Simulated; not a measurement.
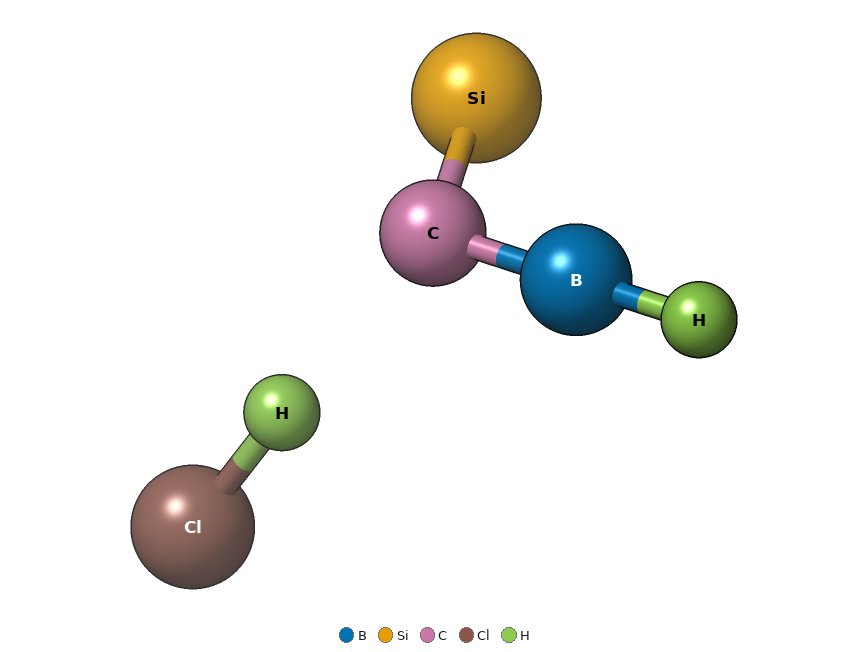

The geometry was computed by an optimisation with PBE-D4/def2-SVP. No frequency run is at hand to confirm it as a minimum. Level of theory: RKS PBE-D4/def2-SVP.

Q: What is the dipole moment?

A: 3.46 D.

Cost: the run behind this (6 atoms in its input) took 49 s (wall time) on 2 threads of Intel Xeon Platinum 8175M. The host was shared, and the program was a development build.
